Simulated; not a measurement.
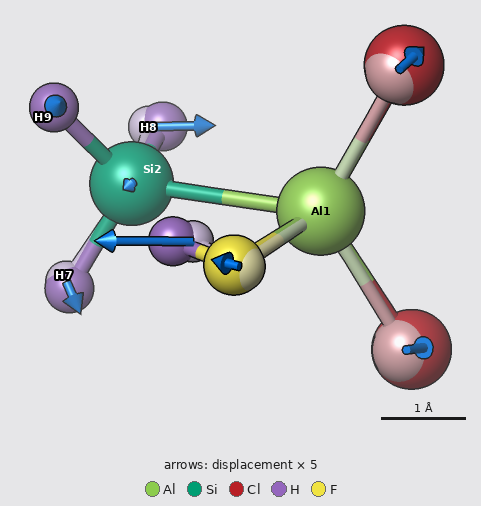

A constrained relaxation of AlSiH₄Cl₂F. The starting structure is drawn faded, the final one solid; blue arrows show the displacements, 5 times their true length. The two geometries are superimposed by the best rigid fit.

A ball-and-stick model, seen at a tilt.

The reaction that was planned forms Al1–F6, Si2–H5 and breaks Al1–Si2, H5–F6 (atoms numbered from 1 in input order).

The calculation used RKS PBE0-D4/def2-SVP. (held fixed: the distance between atoms 1 (Al) and 6 (F), the distance between atoms 2 (Si) and 5 (H), the distance between atoms 1 (Al) and 2 (Si), the distance between atoms 5 (H) and 6 (F), counting from 1; force threshold 0.04 eV/Å; at most 150 steps)

**Describe the change and its energy.**

After 3 geometry steps the energy has fallen by 0.320 eV. The largest force component left free by the constraints goes from 1.2 to 0.026 eV/Å. An H atom moves most after the best rigid fit: 0.26 Å. By element the largest moves are H 0.26 Å, Cl 0.13 Å, F 0.09 Å, Si 0.04 Å, Al 0.02 Å. Near-neighbour distances that change, for instance: Al–Cl 2.036 → 2.096 Å, H–Si 1.471 → 1.498 Å. Among the angles between lasting bonds that change: Al–F–H 61.2° → 75.2°, Al–Si–H 108.6° → 100.2°, H–Si–H 103.4° → 108.3°. The run took 6 s on 8 threads of Arm Neoverse V1, with other jobs on the host.
